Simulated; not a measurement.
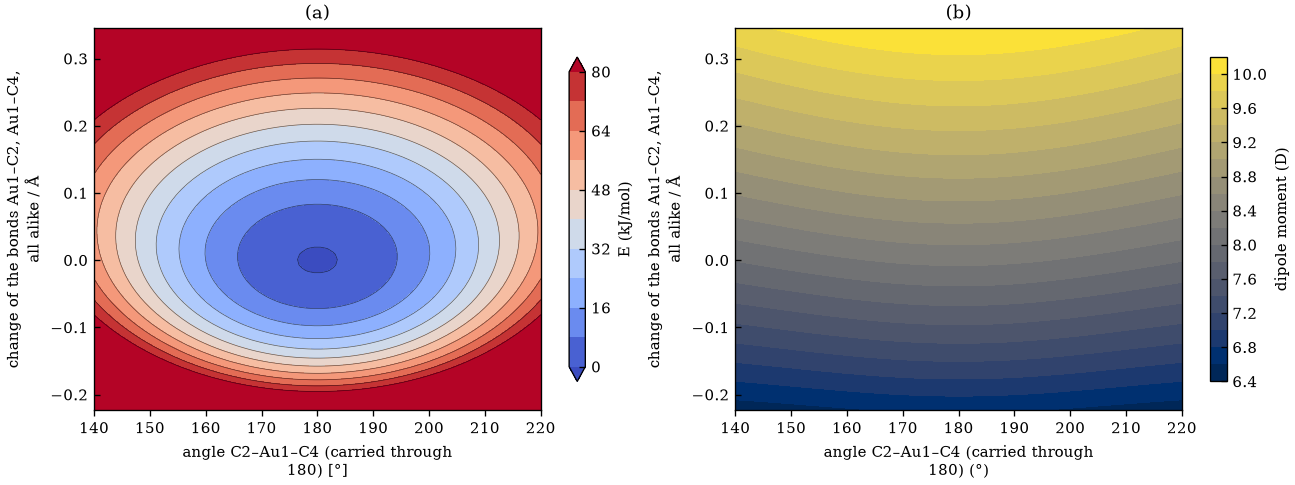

Au(CO)(CN) (C₂AuNO). Coordinates scanned: (1) angle C2–Au1–C4 (carried through 180); (2) change of the bonds Au1–C2, Au1–C4, all alike. Nothing is relaxed (all other coordinates rigid). The grid has 15 × 15 points; 120 points were computed and 105 follow by symmetry. Points are written as (first, second). All energies are given in kJ/mol relative to the lowest grid point. These are results of an electronic-structure code, RHF/def2-TZVP, not measurements.

Panel (a) is the energy; panel (b) is the computed dipole moment, in D.

Drawn: filled contours, one colour for all values above the top of the scale. Between grid points the surface is interpolated.

> How does the dipole moment vary over the map, and what is it at the lowest grid point?

Leaving out the highest fifth of the energies, it runs from 6.90 D at (162.9°, −0.183 Å) to 10.20 D at (180.0°, 0.345 Å). At the lowest grid point, (180.0°, 0.020 Å), it is 8.38 D.

| second ↓, first → | 140.0 | 145.7 | 151.4 | 157.1 | 162.9 | 168.6 | 174.3 | 180.0 | 185.7 | 191.4 | 197.1 | 202.9 | 208.6 | 214.3 | 220.0 |
| --- | --- | --- | --- | --- | --- | --- | --- | --- | --- | --- | --- | --- | --- | --- | --- |
| 0.345 | 9.93 | 9.99 | 10.05 | 10.10 | 10.14 | 10.17 | 10.19 | 10.20 | 10.19 | 10.17 | 10.14 | 10.10 | 10.05 | 9.99 | 9.93 |
| 0.305 | 9.73 | 9.79 | 9.85 | 9.90 | 9.94 | 9.97 | 9.99 | 9.99 | 9.99 | 9.97 | 9.94 | 9.90 | 9.85 | 9.79 | 9.73 |
| 0.264 | 9.51 | 9.58 | 9.63 | 9.68 | 9.72 | 9.76 | 9.78 | 9.78 | 9.78 | 9.76 | 9.72 | 9.68 | 9.63 | 9.58 | 9.51 |
| 0.223 | 9.30 | 9.36 | 9.41 | 9.46 | 9.51 | 9.54 | 9.56 | 9.56 | 9.56 | 9.54 | 9.51 | 9.46 | 9.41 | 9.36 | 9.30 |
| 0.183 | 9.08 | 9.14 | 9.20 | 9.24 | 9.29 | 9.32 | 9.34 | 9.35 | 9.34 | 9.32 | 9.29 | 9.24 | 9.20 | 9.14 | 9.08 |
| 0.142 | 8.85 | 8.91 | 8.96 | 9.01 | 9.06 | 9.09 | 9.11 | 9.11 | 9.11 | 9.09 | 9.06 | 9.01 | 8.96 | 8.91 | 8.85 |
| 0.102 | 8.62 | 8.68 | 8.73 | 8.78 | 8.82 | 8.86 | 8.88 | 8.88 | 8.88 | 8.86 | 8.82 | 8.78 | 8.73 | 8.68 | 8.62 |
| 0.061 | 8.38 | 8.44 | 8.49 | 8.54 | 8.58 | 8.61 | 8.63 | 8.64 | 8.63 | 8.61 | 8.58 | 8.54 | 8.49 | 8.44 | 8.38 |
| 0.020 | 8.13 | 8.19 | 8.24 | 8.28 | 8.32 | 8.35 | 8.37 | 8.38 | 8.37 | 8.35 | 8.32 | 8.28 | 8.24 | 8.19 | 8.13 |
| −0.020 | 7.88 | 7.93 | 7.98 | 8.02 | 8.06 | 8.09 | 8.11 | 8.12 | 8.11 | 8.09 | 8.06 | 8.02 | 7.98 | 7.93 | 7.88 |
| −0.061 | 7.62 | 7.66 | 7.71 | 7.75 | 7.79 | 7.82 | 7.84 | 7.84 | 7.84 | 7.82 | 7.79 | 7.75 | 7.71 | 7.66 | 7.62 |
| −0.102 | 7.34 | 7.38 | 7.43 | 7.47 | 7.50 | 7.53 | 7.55 | 7.56 | 7.55 | 7.53 | 7.50 | 7.47 | 7.43 | 7.38 | 7.34 |
| −0.142 | 7.07 | 7.10 | 7.14 | 7.18 | 7.21 | 7.24 | 7.26 | 7.26 | 7.26 | 7.24 | 7.21 | 7.18 | 7.14 | 7.10 | 7.07 |
| −0.183 | 6.78 | 6.81 | 6.84 | 6.87 | 6.90 | 6.93 | 6.95 | 6.95 | 6.95 | 6.93 | 6.90 | 6.87 | 6.84 | 6.81 | 6.78 |
| −0.223 | 6.49 | 6.51 | 6.53 | 6.56 | 6.59 | 6.61 | 6.63 | 6.63 | 6.63 | 6.61 | 6.59 | 6.56 | 6.53 | 6.51 | 6.49 |

Time and hardware: the run behind this (5 atoms in its input) took 16 min on one thread of Arm Neoverse N1. Launch command: `dft run input.yaml --threads 1 --pin off --max-ram 2560MiB --backend cpu --events-out ev --progress --plain --runs-dir out`. The host was shared, so the time is rough. The program was a development build.
